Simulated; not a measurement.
# SiH3: geometry relaxation

- system: SiH3, multiplicity 2
- method: B3LYP/def2-TZVP, UKS, dispersion D4

The geometry was optimised with B3LYP-D4/def2-TZVP. Figures and captions count atoms from 1; the log counts them from 0 in places.

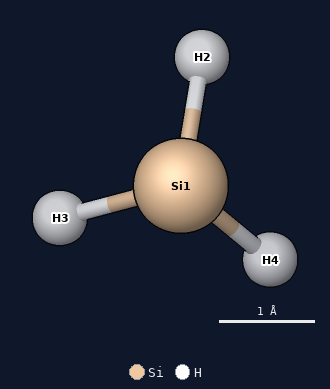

Figure 1. The structure as given in the input (ball-and-stick view, seen on its broad side; atoms are numbered from 1 in the order of the input). Bond lengths as drawn: H–Si 1.54 Å.

**The input**
```yaml
crystal:
  periodic: [false, false, false]
  atoms:
    - symbol: Si
      position_ang: [0.538185, -0.050555, -0.300107]
    - symbol: H
      position_ang: [0.427058, 0.622213, 1.085593]
    - symbol: H
      position_ang: [-0.297985, -1.283677, 0.106543]
    - symbol: H
      position_ang: [-0.667258, 0.712119, -0.892029]
basis:
  gaussian:
    orbitals: def2-TZVP
magnetization:
  spin_polarized: true
  initial_magnetization: 1
relax: {}
hamiltonian:
  xc: {name: B3LYP}
  dispersion: d4
```

Hardware: 1 thread of Arm Neoverse V1, 112 GiB of memory available, shared host.

Command:
```bash
dft run molecule.yaml --threads 1 --pin off --max-ram 3480MiB --events-out events.jsonl --progress --plain --runs-dir runs
```

**Output**
```
The last accepted step is kept in runs//last_step.txt (removed where the run ends without a failure and the disk answers)
Functional definition: B3LYP
  name "B3LYP"
  parameter a0 = 0.2
  parameter ax = 0.72
  parameter ac = 0.81
  exchange = (1 - a0 - ax)*slater_x + ax*b88_x + a0*exact_x
  correlation = (1 - ac)*vwn_rpa_c + ac*lyp_c
393 factors; their error is unknown
mean field evaluation 1: about -7924.2249 eV, gradient 1.0e1 eV
mean field evaluation 2: about -7924.6865 eV, gradient 6.8e0 eV
mean field evaluation 4: about -7925.0590 eV, gradient 3.8e-1 eV
mean field evaluation 8: about -7925.0846 eV, gradient 2.2e-3 eV
mean field -7925.08459432 eV, -291.2414870261 hartree, gradient 6.4e-5 eV, S^2 0.751763; 0 other end points of the search recorded, 0 dependent functions left out
the calculation of the forces begins
reference -7925.08479149 eV, -291.2414942717 hartree; 9, 8 occupied and 46, 47 virtual orbitals, 393 factors
relax step   1: F+E_penalty+E_count = -7925.14154157 eV  Δ(F+E_penalty+E_count) = +0.000e0 eV  max|allowed force component| = 2.998e0 eV/Å  Δτ_max = 0.0000 Å  (23 SCF iters, accepted)
these checks for a lower state are left out or cut short: starts, cluster_reference, orbital_swaps, neighbouring_geometries, increment
393 factors; their error is unknown
mean field evaluation 16: about -7925.5934 eV, gradient 1.1e-1 eV
mean field -7925.59359674 eV, -291.2601925199 hartree, gradient 1.2e-5 eV, S^2 0.751688; 0 other end points of the search recorded, 0 dependent functions left out
the calculation of the forces begins
reference -7925.59379922 eV, -291.2601999610 hartree; 9, 8 occupied and 46, 47 virtual orbitals, 393 factors
relax step   2: F+E_penalty+E_count = -7925.64981049 eV  Δ(F+E_penalty+E_count) = -5.083e-1 eV  max|allowed force component| = 1.023e0 eV/Å  Δτ_max = 0.1947 Å  (26 SCF iters, accepted)
these checks for a lower state are left out or cut short: starts, cluster_reference, orbital_swaps, neighbouring_geometries, increment
393 factors; their error is unknown
mean field -7925.65607658 eV, -291.2624886115 hartree, gradient 5.3e-5 eV, S^2 0.751857; 0 other end points of the search recorded, 0 dependent functions left out
the calculation of the forces begins
reference -7925.65627922 eV, -291.2624960586 hartree; 9, 8 occupied and 46, 47 virtual orbitals, 393 factors
relax step   3: F+E_penalty+E_count = -7925.71206810 eV  Δ(F+E_penalty+E_count) = -6.226e-2 eV  max|allowed force component| = 7.143e-2 eV/Å  Δτ_max = 0.0715 Å  (25 SCF iters, accepted)
these checks for a lower state are left out or cut short: starts, cluster_reference, orbital_swaps, neighbouring_geometries, increment
393 factors; their error is unknown
mean field -7925.65718742 eV, -291.2625294342 hartree, gradient 5.2e-5 eV, S^2 0.751890; 0 other end points of the search recorded, 0 dependent functions left out
the calculation of the forces begins
reference -7925.65739038 eV, -291.2625368928 hartree; 9, 8 occupied and 46, 47 virtual orbitals, 393 factors
relax step   4: F+E_penalty+E_count = -7925.71315699 eV  Δ(F+E_penalty+E_count) = -1.089e-3 eV  max|allowed force component| = 1.343e-2 eV/Å  Δτ_max = 0.0085 Å  (24 SCF iters, accepted)
these checks for a lower state are left out or cut short: starts, cluster_reference, orbital_swaps, neighbouring_geometries, increment
393 factors; their error is unknown
mean field evaluation 32: about -7925.6572 eV, gradient 5.9e-2 eV
mean field -7925.65722912 eV, -291.2625309667 hartree, gradient 7.3e-5 eV, S^2 0.751900; 0 other end points of the search recorded, 0 dependent functions left out
the calculation of the forces begins
reference -7925.65743214 eV, -291.2625384275 hartree; 9, 8 occupied and 46, 47 virtual orbitals, 393 factors
relax step   5: F+E_penalty+E_count = -7925.71319287 eV  Δ(F+E_penalty+E_count) = -3.587e-5 eV  max|allowed force component| = 4.915e-4 eV/Å  Δτ_max = 0.0023 Å  (19 SCF iters, accepted)
```

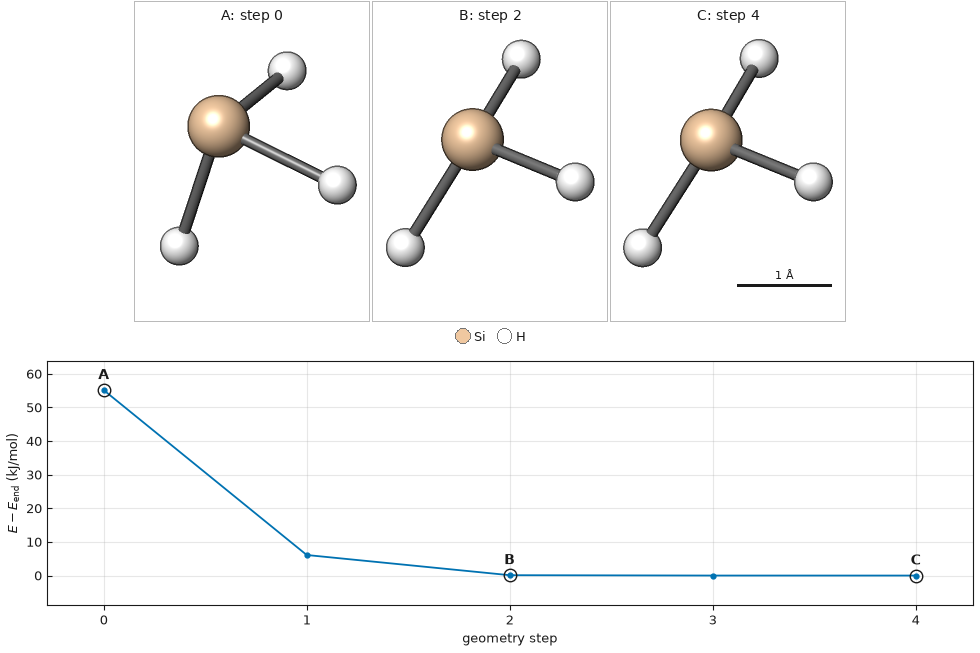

Figure 2. Frames of the relaxation (ball-and-stick view, seen at a tilt) above the curves, on which the letters mark them (the first geometry is step 0 here and step 1 in the log).

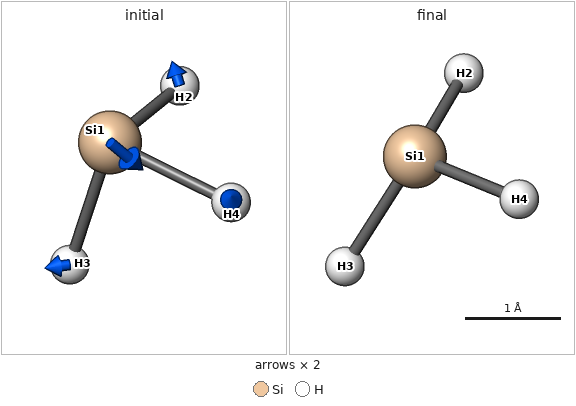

Figure 3. Before (left) and after (right) the relaxation, at one scale (ball-and-stick view, seen at a tilt). The blue arrows give the displacements, magnified 2 times. Si1 moves most after the best rigid fit: 0.28 Å. By element the largest moves are Si 0.28 Å, H 0.14 Å. Among the contacts that change: Si1–H2 1.544 → 1.483 Å. Among the angles that change: H2–Si1–H3 94.2° → 111.0°. After 4 geometry steps the energy has fallen by 55.2 kJ/mol. The largest force component goes from 3 to 0.00049 eV/Å. (Atoms are counted from 1 in the order of the input.)

```
393 factors; their error is unknown
mean field -7925.65722912 eV, -291.2625309667 hartree, gradient 7.3e-5 eV, S^2 0.751900; 1 other end points of the search recorded, 0 dependent functions left out
the calculation of the forces begins
reference -7925.65743214 eV, -291.2625384275 hartree; 9, 8 occupied and 46, 47 virtual orbitals, 393 factors
Total energy: -7925.71339589 eV, -291.2645950573 hartree
Atom 0 at     0.297037    -0.027890    -0.165636 Å, force    -0.000492     0.000047     0.000275 eV/Å
Atom 1 at     0.556400     0.663522     1.120333 Å, force     0.000019    -0.000160    -0.000328 eV/Å
Atom 2 at    -0.227177    -1.396211     0.062241 Å, force     0.000192     0.000295    -0.000093 eV/Å
Atom 3 at    -0.626259     0.760679    -1.016939 Å, force     0.000280    -0.000182     0.000146 eV/Å
Dipole moment:     0.014900    -0.001400    -0.008309 e Å
```

**Trajectory as extended XYZ (Å, eV, eV/Å), 5 frames, from step=1 to step=5**
```
4
Properties=species:S:1:pos:R:3:forces:R:3 step=1 energy=-7925.14154
Si    0.5382   -0.0506   -0.3001   -2.9983   0.2818   1.6719
H     0.4271    0.6222    1.0856    0.9663  -0.1270  -0.6111
H    -0.2980   -1.2837    0.1065    1.0059  -0.0228  -0.5577
H    -0.6673    0.7121   -0.8920    1.0261  -0.1320  -0.5031
4
Properties=species:S:1:pos:R:3:forces:R:3 step=2 energy=-7925.64981
Si    0.3687   -0.0346   -0.2056   -1.0231   0.0962   0.5705
H     0.5333    0.6666    1.1350    0.1348  -0.2379  -0.5252
H    -0.2512   -1.3957    0.0756    0.3814   0.4101  -0.1924
H    -0.6508    0.7638   -1.0049    0.5069  -0.2684   0.1471
4
Properties=species:S:1:pos:R:3:forces:R:3 step=3 energy=-7925.71207
Si    0.3064   -0.0288   -0.1709   -0.0366   0.0034   0.0204
H     0.5497    0.6602    1.1162    0.0450   0.0316   0.0465
H    -0.2296   -1.3882    0.0640    0.0058  -0.0714  -0.0064
H    -0.6265    0.7568   -1.0093   -0.0142   0.0364  -0.0604
4
Properties=species:S:1:pos:R:3:forces:R:3 step=4 energy=-7925.71316
Si    0.2991   -0.0281   -0.1668   -0.0134   0.0013   0.0075
H     0.5552    0.6630    1.1198    0.0076   0.0027   0.0025
H    -0.2277   -1.3950    0.0626    0.0039  -0.0070  -0.0025
H    -0.6265    0.7601   -1.0157    0.0020   0.0031  -0.0075
4
Properties=species:S:1:pos:R:3:forces:R:3 step=5 energy=-7925.71319
Si    0.2970   -0.0279   -0.1656   -0.0005   0.0000   0.0003
H     0.5564    0.6635    1.1203    0.0000  -0.0002  -0.0003
H    -0.2272   -1.3962    0.0622    0.0002   0.0003  -0.0001
H    -0.6263    0.7607   -1.0169    0.0003  -0.0002   0.0001
```

**Key numbers**

```tsv
quantity	value
outcome	converged
total energy	−291.264595 hartree
SCF energy	−291.262538 hartree
dispersion energy	−0.002057 hartree
basis functions	55
largest force	0.001 eV/Å
⟨S²⟩	0.752
SCF solution under orbital rotations	stable
dipole moment	0.08 D
wall time	6 s
peak memory	0.1 GiB
```
